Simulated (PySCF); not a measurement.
# Cd: spin, charge, geometry and surroundings

How does Cd answer to another spin, charge, distance or environment?

Program: PySCF 2.14.0. Level of theory: method and basis as typed in the scripts. These are calculated values, not measurements.

2 further runs of the same task are left out: 2 for a known fault of the program.

## (1) The atom

Cd: 1 atom, charge 0, spin multiplicity 1.

## (2) The run that the others are compared with

File input.py:

```python
from pyscf import gto, scf

mol = gto.M(
    atom='Cd 0 0 0',
    basis='x2c-svpall',
    charge=0,
    spin=0,
    symmetry=True,
    verbose=3,
)
mf = scf.RHF(mol)
mf = mf.sfx2c1e()
mf.kernel()
mf.analyze()
print('orbital energies (hartree):', mf.mo_energy[..., max(0, mol.nelec[1]-3):mol.nelec[0]+3].round(4))
```

Started as:

```bash
> OMP_NUM_THREADS=1 python input.py
```

Its log is not repeated here.

In short: E(SCF) = -5590.873629 Eh.

## (3) Electric field -0.01 a.u.

Edit 1 changes electric field: none → -0.01 a.u.; point-group symmetry: on → off.

Changes to input.py since step 2:

```diff
@@ -7,3 +7,2 @@
     spin=0,
-    symmetry=True,
     verbose=3,
@@ -12,2 +11,7 @@
 mf = mf.sfx2c1e()
+field = -0.01  # electric field along z, atomic units
+h = mf.get_hcore() + field*mol.intor('int1e_r')[2]
+mf.get_hcore = lambda *args: h
+e_nuc = mol.energy_nuc() - field*mol.atom_charges() @ mol.atom_coords()[:, 2]
+mf.energy_nuc = lambda *args: e_nuc
 mf.kernel()
```

Started as:

```bash
> OMP_NUM_THREADS=1 python input.py
```

What it wrote:

```text
converged SCF energy = -5590.87675177394
**** MO energy ****
MO #1   energy= -986.419775868511  occ= 2
MO #2   energy= -149.614984645213  occ= 2
MO #3   energy= -134.082402176129  occ= 2
MO #4   energy= -134.082402176126  occ= 2
MO #5   energy= -134.082387064537  occ= 2
MO #6   energy= -29.2893263958249  occ= 2
MO #7   energy= -24.0456450644084  occ= 2
MO #8   energy= -24.0456450643988  occ= 2
MO #9   energy= -24.0455955192799  occ= 2
MO #10  energy= -15.8319874283852  occ= 2
MO #11  energy= -15.8319874283785  occ= 2
MO #12  energy= -15.8319489506191  occ= 2
MO #13  energy= -15.8319489506092  occ= 2
MO #14  energy= -15.831936125586   occ= 2
MO #15  energy= -4.74818070406019  occ= 2
MO #16  energy= -3.11966138213757  occ= 2
MO #17  energy= -3.11966138213406  occ= 2
MO #18  energy= -3.11956900912294  occ= 2
MO #19  energy= -0.725593917121694 occ= 2
MO #20  energy= -0.725593917110329 occ= 2
MO #21  energy= -0.725473691391551 occ= 2
MO #22  energy= -0.725473691380977 occ= 2
MO #23  energy= -0.725433637572924 occ= 2
MO #24  energy= -0.28294468275385  occ= 2
MO #25  energy= 0.0446148476570171 occ= 0
MO #26  energy= 0.0461917228164642 occ= 0
MO #27  energy= 0.0461917228179799 occ= 0
MO #28  energy= 0.163640676123686  occ= 0
MO #29  energy= 0.267285985570371  occ= 0
MO #30  energy= 0.267285985581455  occ= 0
MO #31  energy= 0.269748258324001  occ= 0
MO #32  energy= 0.310194383761953  occ= 0
MO #33  energy= 0.310194383773521  occ= 0
MO #34  energy= 0.310941508591675  occ= 0
MO #35  energy= 0.310941508598425  occ= 0
MO #36  energy= 0.311214678595115  occ= 0
MO #37  energy= 1.29954279178045   occ= 0
MO #38  energy= 1.29954279178247   occ= 0
MO #39  energy= 1.29981901654574   occ= 0
MO #40  energy= 1.29981901655962   occ= 0
MO #41  energy= 1.29991117125782   occ= 0
MO #42  energy= 1.55570167802426   occ= 0
MO #43  energy= 1.55570167806947   occ= 0
MO #44  energy= 1.55600889905954   occ= 0
MO #45  energy= 3.11388443625411   occ= 0
MO #46  energy= 3.11388443626138   occ= 0
MO #47  energy= 3.11396859962288   occ= 0
MO #48  energy= 3.11396859963021   occ= 0
MO #49  energy= 3.11401910880106   occ= 0
MO #50  energy= 3.11401910881608   occ= 0
MO #51  energy= 3.11403594706861   occ= 0
MO #52  energy= 5.28365280499653   occ= 0
MO #53  energy= 5.2836528050076    occ= 0
MO #54  energy= 5.28378500214151   occ= 0
MO #55  energy= 5.28378500215593   occ= 0
MO #56  energy= 5.28382908247509   occ= 0
 ** Mulliken atomic charges  **
charge of    0Cd =     -0.00000
Dipole moment(X, Y, Z, Debye): -0.00000,  0.00000, -1.58920
orbital energies (hartree): [-0.7255 -0.7254 -0.2829  0.0446  0.0462  0.0462]
```

Wall time 1.1 s (1 thread of Intel Xeon 6975P-C, shared host).

Result: E(SCF) = -5590.876752 Eh (-0.0850 eV from the base).

## (4) Triplet (UHF)

Edit 2 changes spin (2S): 0 → 2; SCF type: RHF → UHF.

File input.py:

```python
from pyscf import gto, scf

mol = gto.M(
    atom='Cd 0 0 0',
    basis='x2c-svpall',
    charge=0,
    spin=2,
    symmetry=True,
    verbose=3,
)
mf = scf.UHF(mol)
mf = mf.sfx2c1e()
mf.kernel()
mf.analyze()
print('orbital energies (hartree):', [e[max(0, n-3):n+3].round(4) for e, n in zip(mf.mo_energy, mol.nelec)])
```

Started as:

```bash
> OMP_NUM_THREADS=1 python input.py
```

What it wrote:

```text
converged SCF energy = -5590.77970137807  <S^2> = 2.0031725  2S+1 = 3.0021143
TODO: total wave-function symmetry for SO3
alpha occupancy for each irrep:    s+0  p-1  p+0  p+1  d-2  d-1  d+0  d+1  d+2  f-3  f-2  f-1  f+0  f+1  f+2  f+3
                                     9    0    0    0    0    0    0    0    0    0    0    0    0    0    0    0
beta  occupancy for each irrep:    s+0  p-1  p+0  p+1  d-2  d-1  d+0  d+1  d+2  f-3  f-2  f-1  f+0  f+1  f+2  f+3
                                     8    0    0    0    0    0    0    0    0    0    0    0    0    0    0    0
**** MO energy ****
alpha MO #1 (s+0 #1), energy= -986.472471163562 occ= 1
alpha MO #2 (s+0 #2), energy= -149.665903479478 occ= 1
alpha MO #3 (p-1 #1), energy= -134.133586064824 occ= 1
alpha MO #4 (p+0 #1), energy= -134.133312987755 occ= 1
alpha MO #5 (p+1 #1), energy= -134.133240919806 occ= 1
alpha MO #6 (s+0 #3), energy= -29.3424291125897 occ= 1
alpha MO #7 (p+0 #2), energy= -24.099011227363 occ= 1
alpha MO #8 (p+1 #2), energy= -24.0989394251293 occ= 1
alpha MO #9 (p-1 #2), energy= -24.0981485547133 occ= 1
alpha MO #10 (d+1 #1), energy= -15.8849911608229 occ= 1
alpha MO #11 (d+0 #1), energy= -15.8843874778188 occ= 1
alpha MO #12 (d-1 #1), energy= -15.8831524141695 occ= 1
alpha MO #13 (d-2 #1), energy= -15.8831317574416 occ= 1
alpha MO #14 (d+2 #1), energy= -15.8831317574433 occ= 1
alpha MO #15 (s+0 #4), energy= -4.80350104234843 occ= 1
alpha MO #16 (p+0 #3), energy= -3.17602956258951 occ= 1
alpha MO #17 (p+1 #3), energy= -3.17576670480024 occ= 1
alpha MO #18 (p-1 #3), energy= -3.17301406856996 occ= 1
alpha MO #19 (d+1 #2), energy= -0.786972545697666 occ= 1
alpha MO #20 (d+0 #2), energy= -0.78472085263777 occ= 1
alpha MO #21 (d-2 #2), energy= -0.780277759550406 occ= 1
alpha MO #22 (d+2 #2), energy= -0.780277759561069 occ= 1
alpha MO #23 (d-1 #2), energy= -0.780243049726272 occ= 1
alpha MO #24 (s+0 #5), energy= -0.375080334850512 occ= 1
alpha MO #25 (p-1 #4), energy= -0.180804436232154 occ= 1
alpha MO #26 (p+1 #4), energy= 0.0129924899685847 occ= 0
alpha MO #27 (p+0 #4), energy= 0.0130625265221562 occ= 0
alpha MO #28 (s+0 #6), energy= 0.13372959733003 occ= 0
alpha MO #29 (p-1 #5), energy= 0.211410950234512 occ= 0
alpha MO #30 (p+1 #5), energy= 0.227147562117371 occ= 0
alpha MO #31 (p+0 #5), energy= 0.227205791188082 occ= 0
alpha MO #32 (d-1 #3), energy= 0.26564044168529 occ= 0
alpha MO #33 (d-2 #3), energy= 0.265646590201947 occ= 0
alpha MO #34 (d+2 #3), energy= 0.265646590194242 occ= 0
alpha MO #35 (d+0 #3), energy= 0.272483815452587 occ= 0
alpha MO #36 (d+1 #3), energy= 0.275909457523325 occ= 0
alpha MO #37 (d+1 #4), energy= 1.24169058265085 occ= 0
alpha MO #38 (d+0 #4), energy= 1.24365654462003 occ= 0
alpha MO #39 (d-2 #4), energy= 1.24761613822336 occ= 0
alpha MO #40 (d+2 #4), energy= 1.24761613822452 occ= 0
alpha MO #41 (d-1 #4), energy= 1.24762229147735 occ= 0
alpha MO #42 (p+0 #6), energy= 1.49843251196432 occ= 0
alpha MO #43 (p+1 #6), energy= 1.49844831126589 occ= 0
alpha MO #44 (p-1 #6), energy= 1.50254422313434 occ= 0
alpha MO #45 (f+1 #1), energy= 3.05285142878067 occ= 0
alpha MO #46 (f+0 #1), energy= 3.05620087459278 occ= 0
alpha MO #47 (f-2 #1), energy= 3.05893092264166 occ= 0
alpha MO #48 (f+2 #1), energy= 3.05893092264896 occ= 0
alpha MO #49 (f-1 #1), energy= 3.06091593106462 occ= 0
alpha MO #50 (f-3 #1), energy= 3.06233908293008 occ= 0
alpha MO #51 (f+3 #1), energy= 3.06233908292518 occ= 0
alpha MO #52 (d+1 #5), energy= 5.22418035962232 occ= 0
alpha MO #53 (d+0 #5), energy= 5.22662521540661 occ= 0
alpha MO #54 (d-2 #5), energy= 5.23150728131532 occ= 0
alpha MO #55 (d+2 #5), energy= 5.23150728132568 occ= 0
alpha MO #56 (d-1 #5), energy= 5.23151716248449 occ= 0
beta  MO #1 (s+0 #1), energy= -986.469910727045 occ= 1
beta  MO #2 (s+0 #2), energy= -149.664964418855 occ= 1
beta  MO #3 (p+1 #1), energy= -134.134153442258 occ= 1
beta  MO #4 (p+0 #1), energy= -134.134111713112 occ= 1
beta  MO #5 (p-1 #1), energy= -134.133050307076 occ= 1
beta  MO #6 (s+0 #3), energy= -29.338249555983 occ= 1
beta  MO #7 (p+0 #2), energy= -24.0982005197106 occ= 1
beta  MO #8 (p+1 #2), energy= -24.0981947103969 occ= 1
beta  MO #9 (p-1 #2), energy= -24.0948686607616 occ= 1
beta  MO #10 (d+1 #1), energy= -15.8860047681917 occ= 1
beta  MO #11 (d+0 #1), energy= -15.8853776869689 occ= 1
beta  MO #12 (d-1 #1), energy= -15.8840846732793 occ= 1
beta  MO #13 (d-2 #1), energy= -15.8840458436364 occ= 1
beta  MO #14 (d+2 #1), energy= -15.884045843638 occ= 1
beta  MO #15 (s+0 #4), energy= -4.79687899750345 occ= 1
beta  MO #16 (p+1 #3), energy= -3.17849567220304 occ= 1
beta  MO #17 (p+0 #3), energy= -3.17820639844054 occ= 1
beta  MO #18 (p-1 #3), energy= -3.16894425034151 occ= 1
beta  MO #19 (d+1 #2), energy= -0.782588753129638 occ= 1
beta  MO #20 (d+0 #2), energy= -0.779622084275491 occ= 1
beta  MO #21 (d-1 #2), energy= -0.773677173427389 occ= 1
beta  MO #22 (d-2 #2), energy= -0.773655343289859 occ= 1
beta  MO #23 (d+2 #2), energy= -0.7736553433005 occ= 1
beta  MO #24 (s+0 #5), energy= -0.0284175236903899 occ= 0
beta  MO #25 (p+0 #4), energy= 0.0608435620362591 occ= 0
beta  MO #26 (p+1 #4), energy= 0.0608698622172361 occ= 0
beta  MO #27 (p-1 #4), energy= 0.0833658205794761 occ= 0
beta  MO #28 (s+0 #6), energy= 0.182349844105273 occ= 0
beta  MO #29 (p+0 #5), energy= 0.273840333967397 occ= 0
beta  MO #30 (p+1 #5), energy= 0.273899986560866 occ= 0
beta  MO #31 (d+1 #3), energy= 0.298419951388268 occ= 0
beta  MO #32 (p-1 #5), energy= 0.300080388249064 occ= 0
beta  MO #33 (d+0 #3), energy= 0.305258828019798 occ= 0
beta  MO #34 (d-1 #3), energy= 0.318942838898955 occ= 0
beta  MO #35 (d-2 #3), energy= 0.31894285803152 occ= 0
beta  MO #36 (d+2 #3), energy= 0.318942858024213 occ= 0
beta  MO #37 (d+1 #4), energy= 1.26365903612225 occ= 0
beta  MO #38 (d+0 #4), energy= 1.26990309623331 occ= 0
beta  MO #39 (d-2 #4), energy= 1.28238937737543 occ= 0
beta  MO #40 (d+2 #4), energy= 1.282389377377 occ= 0
beta  MO #41 (d-1 #4), energy= 1.28239654960129 occ= 0
beta  MO #42 (p+1 #6), energy= 1.52253262165576 occ= 0
beta  MO #43 (p+0 #6), energy= 1.52253901205299 occ= 0
beta  MO #44 (p-1 #6), energy= 1.54403826735572 occ= 0
beta  MO #45 (f+1 #1), energy= 3.05084995302826 occ= 0
beta  MO #46 (f+0 #1), energy= 3.05414690779337 occ= 0
beta  MO #47 (f-2 #1), energy= 3.05672757213613 occ= 0
beta  MO #48 (f+2 #1), energy= 3.05672757214359 occ= 0
beta  MO #49 (f-1 #1), energy= 3.05873414580712 occ= 0
beta  MO #50 (f-3 #1), energy= 3.0599537694774 occ= 0
beta  MO #51 (f+3 #1), energy= 3.05995376947251 occ= 0
beta  MO #52 (d+1 #5), energy= 5.22888424633259 occ= 0
beta  MO #53 (d+0 #5), energy= 5.23207924657154 occ= 0
beta  MO #54 (d-1 #5), energy= 5.23848459743827 occ= 0
beta  MO #55 (d-2 #5), energy= 5.23849606435615 occ= 0
beta  MO #56 (d+2 #5), energy= 5.23849606436669 occ= 0
 ** Mulliken pop alpha/beta on meta-lowdin orthogonal AOs **
 ** Mulliken atomic charges   ( Nelec_alpha | Nelec_beta ) **
charge of  0Cd =     -0.00000  (    25.00000     23.00000 )
Dipole moment(X, Y, Z, Debye): -0.00000,  0.00000,  0.00000
orbital energies (hartree): [array([-0.7802, -0.3751, -0.1808,  0.013 ,  0.0131,  0.1337]), array([-0.7737, -0.7737, -0.7737, -0.0284,  0.0608,  0.0609])]
```

Run time: 1.3 s. Hardware: 1 thread of Intel Xeon 6975P-C, shared host.

This run: E(SCF) = -5590.779701 Eh (+2.5559 eV from the base), ⟨S²⟩ = 2.003.

This is not the lowest spin state: the same input with spin=0 ends 2.56 eV lower.

## (5) Charge +1 (doublet, UHF)

Edit 3 changes charge: 0 → 1; spin (2S): 0 → 1; SCF type: RHF → UHF.

File input.py:

```python
from pyscf import gto, scf

mol = gto.M(
    atom='Cd 0 0 0',
    basis='x2c-svpall',
    charge=1,
    spin=1,
    symmetry=True,
    verbose=3,
)
mf = scf.UHF(mol)
mf = mf.sfx2c1e()
mf.kernel()
mf.analyze()
print('orbital energies (hartree):', [e[max(0, n-3):n+3].round(4) for e, n in zip(mf.mo_energy, mol.nelec)])
```

Started as:

```bash
> OMP_NUM_THREADS=1 python input.py
```

What it wrote:

```text
converged SCF energy = -5590.60360012479  <S^2> = 0.75114964  2S+1 = 2.0011493
TODO: total wave-function symmetry for SO3
alpha occupancy for each irrep:    s+0  p-1  p+0  p+1  d-2  d-1  d+0  d+1  d+2  f-3  f-2  f-1  f+0  f+1  f+2  f+3
                                     9    0    0    0    0    0    0    0    0    0    0    0    0    0    0    0
beta  occupancy for each irrep:    s+0  p-1  p+0  p+1  d-2  d-1  d+0  d+1  d+2  f-3  f-2  f-1  f+0  f+1  f+2  f+3
                                     8    0    0    0    0    0    0    0    0    0    0    0    0    0    0    0
**** MO energy ****
alpha MO #1 (s+0 #1), energy= -986.732134184517 occ= 1
alpha MO #2 (s+0 #2), energy= -149.924663518711 occ= 1
alpha MO #3 (p-1 #1), energy= -134.391808552169 occ= 1
alpha MO #4 (p+0 #1), energy= -134.391808552168 occ= 1
alpha MO #5 (p+1 #1), energy= -134.391808552168 occ= 1
alpha MO #6 (s+0 #3), energy= -29.6007490491036 occ= 1
alpha MO #7 (p-1 #2), energy= -24.3563630853148 occ= 1
alpha MO #8 (p+0 #2), energy= -24.3563630853074 occ= 1
alpha MO #9 (p+1 #2), energy= -24.3563630853219 occ= 1
alpha MO #10 (d-2 #1), energy= -16.142185439175 occ= 1
alpha MO #11 (d-1 #1), energy= -16.1421854391792 occ= 1
alpha MO #12 (d+0 #1), energy= -16.142185439176 occ= 1
alpha MO #13 (d+1 #1), energy= -16.1421854391791 occ= 1
alpha MO #14 (d+2 #1), energy= -16.1421854391767 occ= 1
alpha MO #15 (s+0 #4), energy= -5.06279662365674 occ= 1
alpha MO #16 (p-1 #3), energy= -3.43361232090257 occ= 1
alpha MO #17 (p+0 #3), energy= -3.4336123209011 occ= 1
alpha MO #18 (p+1 #3), energy= -3.433612320905 occ= 1
alpha MO #19 (d-2 #2), energy= -1.04117981046568 occ= 1
alpha MO #20 (d-1 #2), energy= -1.04117981046611 occ= 1
alpha MO #21 (d+0 #2), energy= -1.04117981047412 occ= 1
alpha MO #22 (d+1 #2), energy= -1.0411798104639 occ= 1
alpha MO #23 (d+2 #2), energy= -1.04117981047626 occ= 1
alpha MO #24 (s+0 #5), energy= -0.576620426267673 occ= 1
alpha MO #25 (p-1 #4), energy= -0.171789222502514 occ= 0
alpha MO #26 (p+0 #4), energy= -0.171789222511107 occ= 0
alpha MO #27 (p+1 #4), energy= -0.171789222505506 occ= 0
alpha MO #28 (s+0 #6), energy= -0.0370082185022433 occ= 0
alpha MO #29 (p-1 #5), energy= 0.0431837893730564 occ= 0
alpha MO #30 (p+0 #5), energy= 0.0431837893592073 occ= 0
alpha MO #31 (p+1 #5), energy= 0.0431837893625457 occ= 0
alpha MO #32 (d-2 #3), energy= 0.0821661068404786 occ= 0
alpha MO #33 (d-1 #3), energy= 0.0821661068341779 occ= 0
alpha MO #34 (d+0 #3), energy= 0.0821661068428092 occ= 0
alpha MO #35 (d+1 #3), energy= 0.0821661068283372 occ= 0
alpha MO #36 (d+2 #3), energy= 0.0821661068334061 occ= 0
alpha MO #37 (d-2 #4), energy= 1.00823795198898 occ= 0
alpha MO #38 (d-1 #4), energy= 1.00823795198922 occ= 0
alpha MO #39 (d+0 #4), energy= 1.00823795198621 occ= 0
alpha MO #40 (d+1 #4), energy= 1.00823795198239 occ= 0
alpha MO #41 (d+2 #4), energy= 1.00823795199003 occ= 0
alpha MO #42 (p-1 #6), energy= 1.25910518671035 occ= 0
alpha MO #43 (p+0 #6), energy= 1.25910518670742 occ= 0
alpha MO #44 (p+1 #6), energy= 1.25910518674831 occ= 0
alpha MO #45 (f-3 #1), energy= 2.79858343096564 occ= 0
alpha MO #46 (f-2 #1), energy= 2.7985834309543 occ= 0
alpha MO #47 (f-1 #1), energy= 2.79858343096473 occ= 0
alpha MO #48 (f+0 #1), energy= 2.79858343097026 occ= 0
alpha MO #49 (f+1 #1), energy= 2.79858343096255 occ= 0
alpha MO #50 (f+2 #1), energy= 2.79858343096166 occ= 0
alpha MO #51 (f+3 #1), energy= 2.79858343096074 occ= 0
alpha MO #52 (d-2 #5), energy= 4.97299412396312 occ= 0
alpha MO #53 (d-1 #5), energy= 4.97299412397021 occ= 0
alpha MO #54 (d+0 #5), energy= 4.97299412395892 occ= 0
alpha MO #55 (d+1 #5), energy= 4.97299412397573 occ= 0
alpha MO #56 (d+2 #5), energy= 4.97299412397359 occ= 0
beta  MO #1 (s+0 #1), energy= -986.729858415288 occ= 1
beta  MO #2 (s+0 #2), energy= -149.92314487145 occ= 1
beta  MO #3 (p-1 #1), energy= -134.392191769169 occ= 1
beta  MO #4 (p+0 #1), energy= -134.392191769169 occ= 1
beta  MO #5 (p+1 #1), energy= -134.392191769168 occ= 1
beta  MO #6 (s+0 #3), energy= -29.5964644969713 occ= 1
beta  MO #7 (p-1 #2), energy= -24.3553105097849 occ= 1
beta  MO #8 (p+0 #2), energy= -24.3553105097775 occ= 1
beta  MO #9 (p+1 #2), energy= -24.355310509792 occ= 1
beta  MO #10 (d-2 #1), energy= -16.1428155205405 occ= 1
beta  MO #11 (d-1 #1), energy= -16.1428155205448 occ= 1
beta  MO #12 (d+0 #1), energy= -16.1428155205416 occ= 1
beta  MO #13 (d+1 #1), energy= -16.1428155205447 occ= 1
beta  MO #14 (d+2 #1), energy= -16.1428155205422 occ= 1
beta  MO #15 (s+0 #4), energy= -5.05499885771881 occ= 1
beta  MO #16 (p-1 #3), energy= -3.43357249943885 occ= 1
beta  MO #17 (p+0 #3), energy= -3.43357249943744 occ= 1
beta  MO #18 (p+1 #3), energy= -3.43357249944132 occ= 1
beta  MO #19 (d-2 #2), energy= -1.03556515488811 occ= 1
beta  MO #20 (d-1 #2), energy= -1.03556515488868 occ= 1
beta  MO #21 (d+0 #2), energy= -1.03556515489645 occ= 1
beta  MO #22 (d+1 #2), energy= -1.03556515488643 occ= 1
beta  MO #23 (d+2 #2), energy= -1.03556515489872 occ= 1
beta  MO #24 (s+0 #5), energy= -0.26153729195277 occ= 0
beta  MO #25 (p-1 #4), energy= -0.126482523936916 occ= 0
beta  MO #26 (p+0 #4), energy= -0.126482523949159 occ= 0
beta  MO #27 (p+1 #4), energy= -0.126482523939006 occ= 0
beta  MO #28 (s+0 #6), energy= -0.0109178878588735 occ= 0
beta  MO #29 (p-1 #5), energy= 0.0736295274228544 occ= 0
beta  MO #30 (p+0 #5), energy= 0.0736295274123397 occ= 0
beta  MO #31 (p+1 #5), energy= 0.07362952741169 occ= 0
beta  MO #32 (d-2 #3), energy= 0.0979776741114025 occ= 0
beta  MO #33 (d-1 #3), energy= 0.0979776741052252 occ= 0
beta  MO #34 (d+0 #3), energy= 0.0979776741134994 occ= 0
beta  MO #35 (d+1 #3), energy= 0.0979776740992939 occ= 0
beta  MO #36 (d+2 #3), energy= 0.0979776741044498 occ= 0
beta  MO #37 (d-2 #4), energy= 1.02882912506769 occ= 0
beta  MO #38 (d-1 #4), energy= 1.02882912506811 occ= 0
beta  MO #39 (d+0 #4), energy= 1.02882912506513 occ= 0
beta  MO #40 (d+1 #4), energy= 1.02882912506115 occ= 0
beta  MO #41 (d+2 #4), energy= 1.02882912506897 occ= 0
beta  MO #42 (p-1 #6), energy= 1.28218164112742 occ= 0
beta  MO #43 (p+0 #6), energy= 1.28218164112479 occ= 0
beta  MO #44 (p+1 #6), energy= 1.28218164116518 occ= 0
beta  MO #45 (f-3 #1), energy= 2.79794760801035 occ= 0
beta  MO #46 (f-2 #1), energy= 2.79794760799896 occ= 0
beta  MO #47 (f-1 #1), energy= 2.79794760800944 occ= 0
beta  MO #48 (f+0 #1), energy= 2.79794760801494 occ= 0
beta  MO #49 (f+1 #1), energy= 2.79794760800721 occ= 0
beta  MO #50 (f+2 #1), energy= 2.79794760800639 occ= 0
beta  MO #51 (f+3 #1), energy= 2.79794760800546 occ= 0
beta  MO #52 (d-2 #5), energy= 4.97835031069182 occ= 0
beta  MO #53 (d-1 #5), energy= 4.97835031069894 occ= 0
beta  MO #54 (d+0 #5), energy= 4.97835031068762 occ= 0
beta  MO #55 (d+1 #5), energy= 4.97835031070445 occ= 0
beta  MO #56 (d+2 #5), energy= 4.9783503107024 occ= 0
 ** Mulliken pop alpha/beta on meta-lowdin orthogonal AOs **
 ** Mulliken atomic charges   ( Nelec_alpha | Nelec_beta ) **
charge of  0Cd =      1.00000  (    24.00000     23.00000 )
Dipole moment(X, Y, Z, Debye): -0.00000, -0.00000,  0.00000
orbital energies (hartree): [array([-1.0412, -1.0412, -0.5766, -0.1718, -0.1718, -0.1718]), array([-1.0356, -1.0356, -1.0356, -0.2615, -0.1265, -0.1265])]
```

It took 1.2 s on 1 thread of Intel Xeon 6975P-C, shared host.

This run: E(SCF) = -5590.603600 Eh (+7.3479 eV from the base), ⟨S²⟩ = 0.751.

## (6) All runs together

```
                      run  E(SCF) (hartree)  from base (eV)  gap, α spin (eV)
                     base      -5590.873629               0              8.94
electric field -0.01 a.u.      -5590.876752         -0.0850              8.91
            triplet (UHF)      -5590.779701         +2.5559              5.27
 charge +1 (doublet, UHF)      -5590.603600         +7.3479             11.02
```

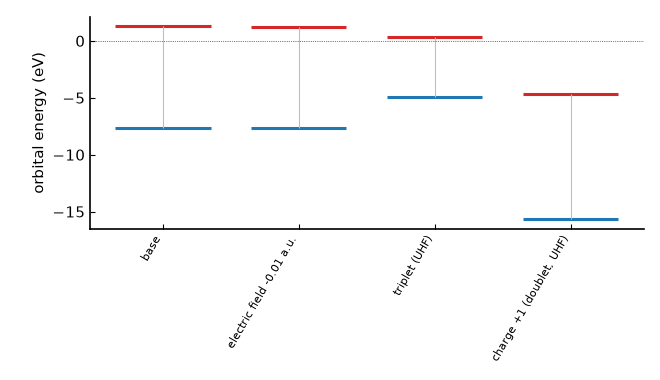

Highest filled (blue) and lowest empty (red) level of each run. Open-shell runs show the α spin alone.

In words: The largest comparable shift of the SCF energy, +2.556 eV, comes with the run “triplet (UHF)”. The triplet solution found lies 2.56 eV above the base singlet at this geometry and level. At the SCF level, going to the doublet with one electron fewer costs 7.35 eV at fixed geometry, against 7.65 eV for the negative of the highest filled level.
